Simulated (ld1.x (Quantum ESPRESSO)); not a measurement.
# Au: generating and testing a PAW potential, part 2 of 2

Task: generate the file, and judge it by its errors in other configurations, its logarithmic derivatives, its ghosts and its cutoff.

ld1.x (Quantum ESPRESSO) 7.5; PBEsol, scalar-relativistic. Earlier steps stand in the parts before.

### 3 Transferability test

Input file Au.test.in:

```
 &input
   title='Au', zed=79., rel=1, dft='PBESOL', iswitch=2,
   config='[Xe] 4f14 5d10 6s0 6p0'
 /
 &test
   file_pseudo='Au.UPF', nconf=8,
   configts(1)='5d10 6s0 6p0',
   configts(2)='5d10 6s1 6p0',
   configts(3)='5d9 6s0 6p0',
   configts(4)='5d8 6s0 6p0',
   configts(5)='5d10 6s0.5 6p0',
   configts(6)='5d9 6s1 6p1',
   configts(7)='5d9 6s1 6p0',
   configts(8)='5d7 6s0 6p0'
 /
```

The run is started by

```sh
$ ld1.x < Au.test.in > Au.test.out
```

Au.test.out, the pseudopotential blocks, each with the warnings that came before it:

```text
     Warning: n=1, l=0 expected 0 nodes, found 1
     ---------------------- Testing the pseudopotential ----------------------

     Au
     scalar relativistic calculation

     atomic number is 79.00   valence charge is 11.00
     dft =SLA  PW   PSX  PSC   lsd =0 sic =0 latt =0  beta=0.20 tr2=1.0E-14
     mesh =1279 r(mesh) = 100.03820 xmin = -7.00 dx = 0.01250

     n l     nl             e AE (Ry)        e PS (Ry)    De AE-PS (Ry)
     3 2     5D   1(10.00)       -1.12868       -1.12869        0.00001
     1 0     6S   1( 0.00)       -0.97196       -0.97196        0.00000
     2 1     6P   1( 0.00)       -0.48608       -0.48608        0.00000

     eps = 1.4E-17  iter =  4

     Etot =  -38012.537066 Ry,  -19006.268533 Ha, -517186.914144 eV
     Etotps =  -763.699357 Ry,    -381.849678 Ha,  -10390.659087 eV

     Ekin =     161.752786 Ry,      80.876393 Ha,    2200.758761 eV
     Encl =    -269.564818 Ry,    -134.782409 Ha,   -3667.616191 eV
     Ehrt =      57.784720 Ry,      28.892360 Ha,     786.201171 eV
     Ecxc =    -713.672045 Ry,    -356.836022 Ha,   -9710.002828 eV
     (Ecc =    -190.431927 Ry,     -95.215963 Ha,   -2590.958358 eV)

     ---------------------- End of pseudopotential test ----------------------

     BEWARE! Errors in PS-KS equations
     ---------------------- Testing the pseudopotential ----------------------

     Au
     scalar relativistic calculation

     atomic number is 79.00   valence charge is 11.00
     dft =SLA  PW   PSX  PSC   lsd =0 sic =0 latt =0  beta=0.20 tr2=1.0E-14
     mesh =1279 r(mesh) = 100.03820 xmin = -7.00 dx = 0.01250

     n l     nl             e AE (Ry)        e PS (Ry)    De AE-PS (Ry)
     3 2     5D   1(10.00)       -0.50724       -1.12869        0.62145  !
     1 0     6S   1( 1.00)       -0.42628       -0.42628        0.00000
     2 1     6P   1( 0.00)       -0.05160       -0.06708        0.01548  !

     eps = 7.3E-15  iter = 30

     Etot =  -38013.230814 Ry,  -19006.615407 Ha, -517196.353070 eV
     Etotps =  -764.125640 Ry,    -382.062820 Ha,  -10396.458969 eV
     dEtot_ae =      -0.693748 Ry
     dEtot_ps =      -0.426283 Ry,   Delta E=      -0.267465 Ry

     Ekin =     161.326497 Ry,      80.663248 Ha,    2194.958810 eV
     Encl =    -269.564813 Ry,    -134.782407 Ha,   -3667.616123 eV
     Ehrt =      57.784720 Ry,      28.892360 Ha,     786.201170 eV
     Ecxc =    -713.672044 Ry,    -356.836022 Ha,   -9710.002826 eV
     (Ecc =    -190.431927 Ry,     -95.215963 Ha,   -2590.958358 eV)

     ---------------------- End of pseudopotential test ----------------------

     ---------------------- Testing the pseudopotential ----------------------

     Au
     scalar relativistic calculation

     atomic number is 79.00   valence charge is 11.00
     dft =SLA  PW   PSX  PSC   lsd =0 sic =0 latt =0  beta=0.20 tr2=1.0E-14
     mesh =1279 r(mesh) = 100.03820 xmin = -7.00 dx = 0.01250

     n l     nl             e AE (Ry)        e PS (Ry)    De AE-PS (Ry)
     3 2     5D   1( 9.00)       -2.01124       -2.01736        0.00612  !
     1 0     6S   1( 0.00)       -1.67248       -1.67248        0.00000
     2 1     6P   1( 0.00)       -1.06545       -1.06594        0.00049

     eps = 4.1E-16  iter =  7

     Etot =  -38010.976112 Ry,  -19005.488056 Ha, -517165.676280 eV
     Etotps =  -762.135652 Ry,    -381.067826 Ha,  -10369.383806 eV
     dEtot_ae =       1.560954 Ry
     dEtot_ps =       1.563704 Ry,   Delta E=      -0.002750 Ry

     Ekin =     158.509901 Ry,      79.254950 Ha,    2156.637070 eV
     Encl =    -257.067699 Ry,    -128.533849 Ha,   -3497.584221 eV
     Ehrt =      49.132453 Ry,      24.566227 Ha,     668.481082 eV
     Ecxc =    -712.710308 Ry,    -356.355154 Ha,   -9696.917737 eV
     (Ecc =    -190.431927 Ry,     -95.215963 Ha,   -2590.958358 eV)

     ---------------------- End of pseudopotential test ----------------------

     ---------------------- Testing the pseudopotential ----------------------

     Au
     scalar relativistic calculation

     atomic number is 79.00   valence charge is 11.00
     dft =SLA  PW   PSX  PSC   lsd =0 sic =0 latt =0  beta=0.20 tr2=1.0E-14
     mesh =1279 r(mesh) = 100.03820 xmin = -7.00 dx = 0.01250

     n l     nl             e AE (Ry)        e PS (Ry)    De AE-PS (Ry)
     3 2     5D   1( 8.00)       -2.98828       -3.00804        0.01975  !
     1 0     6S   1( 0.00)       -2.44354       -2.44354        0.00000
     2 1     6P   1( 0.00)       -1.72646       -1.73073        0.00426

     eps = 7.3E-16  iter =  7

     Etot =  -38008.483989 Ry,  -19004.241994 Ha, -517131.769223 eV
     Etotps =  -759.630728 Ry,    -379.815364 Ha,  -10335.302575 eV
     dEtot_ae =       4.053077 Ry
     dEtot_ps =       4.068629 Ry,   Delta E=      -0.015552 Ry

     Ekin =     152.980648 Ry,      76.490324 Ha,    2081.407745 eV
     Encl =    -241.561970 Ry,    -120.780985 Ha,   -3286.618032 eV
     Ehrt =      40.491287 Ry,      20.245643 Ha,     550.912021 eV
     Ecxc =    -711.540693 Ry,    -355.770346 Ha,   -9681.004309 eV
     (Ecc =    -190.431927 Ry,     -95.215963 Ha,   -2590.958358 eV)

     ---------------------- End of pseudopotential test ----------------------

     BEWARE! Errors in PS-KS equations
     ---------------------- Testing the pseudopotential ----------------------

     Au
     scalar relativistic calculation

     atomic number is 79.00   valence charge is 11.00
     dft =SLA  PW   PSX  PSC   lsd =0 sic =0 latt =0  beta=0.20 tr2=1.0E-14
     mesh =1279 r(mesh) = 100.03820 xmin = -7.00 dx = 0.01250

     n l     nl             e AE (Ry)        e PS (Ry)    De AE-PS (Ry)
     3 2     5D   1(10.00)       -0.80784       -1.12869        0.32085  !
     1 0     6S   1( 0.50)       -0.69146       -0.69146        0.00000
     2 1     6P   1( 0.00)       -0.25666       -0.33366        0.07700  !

     eps = 9.7E-15  iter = 12

     Etot =  -38012.952200 Ry,  -19006.476100 Ha, -517192.562334 eV
     Etotps =  -764.045090 Ry,    -382.022545 Ha,  -10395.363029 eV
     dEtot_ae =      -0.415134 Ry
     dEtot_ps =      -0.345733 Ry,   Delta E=      -0.069401 Ry

     Ekin =     161.407046 Ry,      80.703523 Ha,    2196.054737 eV
     Encl =    -269.564812 Ry,    -134.782406 Ha,   -3667.616106 eV
     Ehrt =      57.784720 Ry,      28.892360 Ha,     786.201165 eV
     Ecxc =    -713.672044 Ry,    -356.836022 Ha,   -9710.002824 eV
     (Ecc =    -190.431927 Ry,     -95.215963 Ha,   -2590.958358 eV)

     ---------------------- End of pseudopotential test ----------------------

     BEWARE! Errors in PS-KS equations
     Warning: n=3, l=2 expected 0 nodes, found 1
     ---------------------- Testing the pseudopotential ----------------------

     Au
     scalar relativistic calculation

     atomic number is 79.00   valence charge is 11.00
     dft =SLA  PW   PSX  PSC   lsd =0 sic =0 latt =0  beta=0.20 tr2=1.0E-14
     mesh =1279 r(mesh) = 100.03820 xmin = -7.00 dx = 0.01250

     n l     nl             e AE (Ry)        e PS (Ry)    De AE-PS (Ry)
     3 2     5D   1( 9.00)       -0.80869       -1.42976        0.62107  !
     1 0     6S   1( 1.00)       -0.60217       -0.60217        0.00000
     2 1     6P   1( 1.00)       -0.15298       -0.60794        0.45496  !

     eps = 4.8E-15  iter = 32

     Etot =  -38012.675221 Ry,  -19006.337610 Ha, -517188.793837 eV
     Etotps =  -763.570990 Ry,    -381.785495 Ha,  -10388.912569 eV
     dEtot_ae =      -0.138155 Ry
     dEtot_ps =       0.128367 Ry,   Delta E=      -0.266522 Ry

     Ekin =     158.740810 Ry,      79.370405 Ha,    2159.778747 eV
     Encl =    -264.025360 Ry,    -132.012680 Ha,   -3592.248023 eV
     Ehrt =      54.758015 Ry,      27.379007 Ha,     745.020746 eV
     Ecxc =    -713.044455 Ry,    -356.522228 Ha,   -9701.464038 eV
     (Ecc =    -190.431927 Ry,     -95.215963 Ha,   -2590.958358 eV)

     ---------------------- End of pseudopotential test ----------------------

     BEWARE! Errors in PS-KS equations
     ---------------------- Testing the pseudopotential ----------------------

     Au
     scalar relativistic calculation

     atomic number is 79.00   valence charge is 11.00
     dft =SLA  PW   PSX  PSC   lsd =0 sic =0 latt =0  beta=0.20 tr2=1.0E-14
     mesh =1279 r(mesh) = 100.03820 xmin = -7.00 dx = 0.01250

     n l     nl             e AE (Ry)        e PS (Ry)    De AE-PS (Ry)
     3 2     5D   1( 9.00)       -1.30155       -2.01736        0.71581  !
     1 0     6S   1( 1.00)       -1.05805       -1.05805        0.00000
     2 1     6P   1( 0.00)       -0.53816       -0.69960        0.16145  !

     eps = 4.8E-15  iter = 20

     Etot =  -38012.337452 Ry,  -19006.168726 Ha, -517184.198260 eV
     Etotps =  -763.193704 Ry,    -381.596852 Ha,  -10383.779326 eV
     dEtot_ae =       0.199614 Ry
     dEtot_ps =       0.505653 Ry,   Delta E=      -0.306039 Ry

     Ekin =     157.451850 Ry,      78.725925 Ha,    2142.241552 eV
     Encl =    -257.067699 Ry,    -128.533849 Ha,   -3497.584219 eV
     Ehrt =      49.132453 Ry,      24.566226 Ha,     668.481077 eV
     Ecxc =    -712.710308 Ry,    -356.355154 Ha,   -9696.917735 eV
     (Ecc =    -190.431927 Ry,     -95.215963 Ha,   -2590.958358 eV)

     ---------------------- End of pseudopotential test ----------------------

     ---------------------- Testing the pseudopotential ----------------------

     Au
     scalar relativistic calculation

     atomic number is 79.00   valence charge is 11.00
     dft =SLA  PW   PSX  PSC   lsd =0 sic =0 latt =0  beta=0.20 tr2=1.0E-14
     mesh =1279 r(mesh) = 100.03820 xmin = -7.00 dx = 0.01250

     n l     nl             e AE (Ry)        e PS (Ry)    De AE-PS (Ry)
     3 2     5D   1( 7.00)       -4.04343       -4.08600        0.04257  !
     1 0     6S   1( 0.00)       -3.27381       -3.27381        0.00000
     2 1     6P   1( 0.00)       -2.45371       -2.46740        0.01368  !

     eps = 3.3E-16  iter =  7

     Etot =  -38004.975084 Ry,  -19002.487542 Ha, -517084.028135 eV
     Etotps =  -756.090500 Ry,    -378.045250 Ha,  -10287.135320 eV
     dEtot_ae =       7.561982 Ry
     dEtot_ps =       7.608856 Ry,   Delta E=      -0.046874 Ry

     Ekin =     144.908999 Ry,      72.454499 Ha,    1971.587367 eV
     Encl =    -223.004628 Ry,    -111.502314 Ha,   -3034.132532 eV
     Ehrt =      32.187040 Ry,      16.093520 Ha,     437.926991 eV
     Ecxc =    -710.181911 Ry,    -355.090956 Ha,   -9662.517147 eV
     (Ecc =    -190.431927 Ry,     -95.215963 Ha,   -2590.958358 eV)

     ---------------------- End of pseudopotential test ----------------------
```

4 tests gave no usable energy difference (5d10 6s1 6p0; 5d10 6s0.5 6p0; 5d9 6s1 6p1; 5d9 6s1 6p0).

The tests as a table, with energies relative to 5d10 6s0 6p0.

| valence configuration | charge | ΔE all-electron (eV) | error AE − PS (meV) |
| --- | --- | --- | --- |
| 5d9 6s0 6p0 | +2 | 21.238 | -37 |
| 5d8 6s0 6p0 | +3 | 55.145 | -212 |
| 5d7 6s0 6p0 | +4 | 102.886 | -638 |

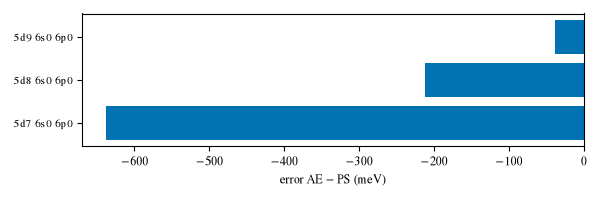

Error of the potential in each test configuration.

### 4 Scattering by logarithmic derivatives

Taken from the files of the generation run. The phase is arctan(r·u′/u) with u = r·R, unwrapped, with energies in Ry. A pole is an energy at which the radial function vanishes at the test radius. The pseudo phase is shifted by a multiple of π to meet the all-electron one at the reference energy. Levels narrower than the energy grid can be missing from the poles. Left out: s, where the overlap operator is not positive , so their phases aren't trusted. The last column is the largest difference on the grid between −1 and +1 Ry.

```tsv
channel	radius (bohr)	reference (Ry)	poles AE	poles PS	window around the reference with phases within 0.05 rad (Ry)	largest difference near zero (rad)
p	3.00	-0.49	1.31	1.31	below 3.6	0.000
d	3.00	-1.13	-0.98, 3.59	-0.98, 3.58	the whole range	0.002
```

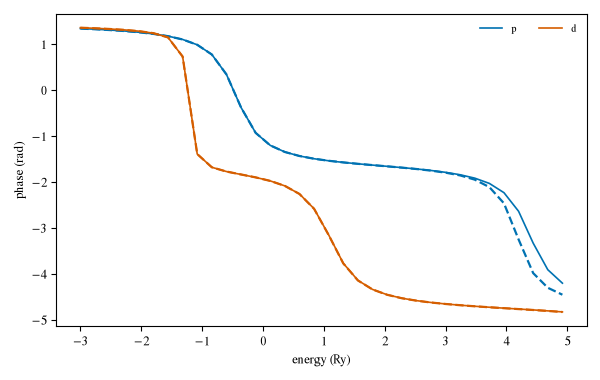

Phases by channel: all-electron solid, pseudo dashed.

### 5 Plane-wave convergence, by spherical Bessel functions

A separate test, outside the generator: the pseudo-atom's Hamiltonian at the reference potential is diagonalised in spherical Bessel functions j_l(qr) that vanish at 20 bohr, with q² up to the cutoff.

No cutoffs are read. The overlap operator is not positive in s (lowest eigenvalue -0.103), so the test is not defined there. Ghost test: ghost state, bound below the all-electron valence or empty levels of the same l: p at -301.9 eV (s not tested).

### 6 Results

What follows sums up all 2 parts.

| quantity | value |
| --- | --- |
| cutoffs | not determined |
| bound ghosts | p at -301.86 eV |
| largest test error (AE − PS) | -638 meV, for 5d7 6s0 6p0 (4 tests unsolved) |
| largest phase difference near zero energy, channels read | 0.002 rad |
| lowest eigenvalue of the overlap (Bessel basis) | -0.103 (s) |
| density cutoff estimated by the generator | 286 Ry |

**Reading.** It has a bound ghost (p), a state that the atom doesn't have, and that rules the file out. The overlap operator is not positive definite in s, so a plane-wave run would break down once the basis is large enough. The worst unpolarised test, 5d7 6s0 6p0, is off by 638 meV on 102.9 eV; by total energies transferability rates as poor. That test lies far up in energy; among those under 40 eV, nearer to bonding, the largest error is 37 meV. Of the tests 4 gave no usable energy difference, which is a warning in itself. No cutoffs are read. Near zero energy the phases of the channels with partial waves that could be evaluated agree within 0.002 rad. All of this concerns the isolated atom, not yet a solid.

The run behind this took 3.2 s on one thread of Arm Neoverse V1. The machine was shared, so the time is rough.
